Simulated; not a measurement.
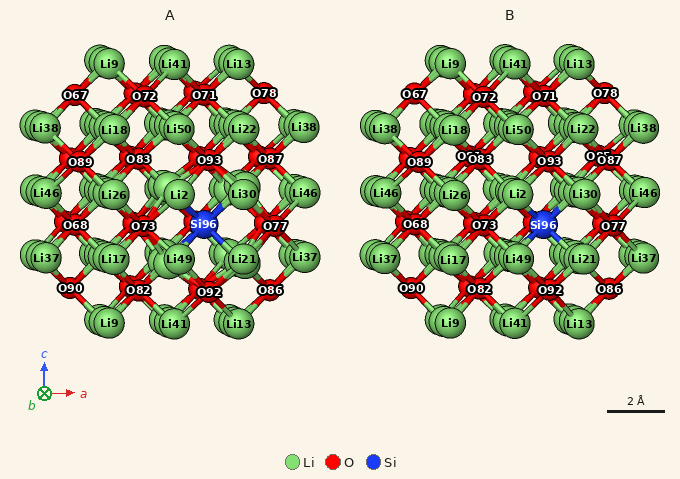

Two geometries of a defect cell of composition Li₆₄O₃₁Si (cell charge +1), drawn at one scale. One is the start of a relaxation, the other its converged end. Style: ball-and-stick. Shown: the atoms within 5.8 Å of the atom that moves most (axes of the cell of the calculation (origin shifted)), from a free direction.

All numbers below come from DFT, PBEsol, PAW, plane waves. Settings: plane-wave cutoff 420 eV; k-point mesh 1 × 1 × 1; mesh shifted by (0.25, 0.25, 0.25); collinear spin; atoms relaxed in a fixed cell; force threshold 0.03 eV/Å; at most 80 steps.

Which geometry has the lower energy?

Structure A is the relaxed one. The largest moves, 0.39 Å, are those of Li atoms. Largest moves by element: Li 0.39 Å, O 0.08 Å, Si 0.03 Å. The lattice vectors keep their values. Near-neighbour distances that change, for instance: Li–Li 2.229 → 2.699 Å, Li–Li 2.260 → 2.698 Å, Li–Li 2.286 → 2.698 Å, Li–Li 2.312 → 2.698 Å. Among the angles between lasting bonds that change: O–Li–Si 112.3° → 100.4°, O–Li–Si 110.5° → 100.4°, O–Li–Si 110.0° → 100.4°. After 4 geometry steps the energy has fallen by 5.547 eV per cell of the calculation. The largest force component goes from 2.8 to 0.0025 eV/Å.

Limits of the set-up: the cell is charged, on a uniform background, and energies carry no finite-size correction.

The PBEsol relaxation behind this (96 atoms in its input) needed 4.2 s of wall time on one NVIDIA GB200 GPU, with 8 threads of Arm Neoverse V2. The command was `dft run in.yaml --threads 8 --pin off --max-ram 118750MiB --runs-dir r --events-out ev --progress --plain --backend cuda --devices 0, --max-vram 170GiB`. The host was shared with other jobs. The program was a development build.
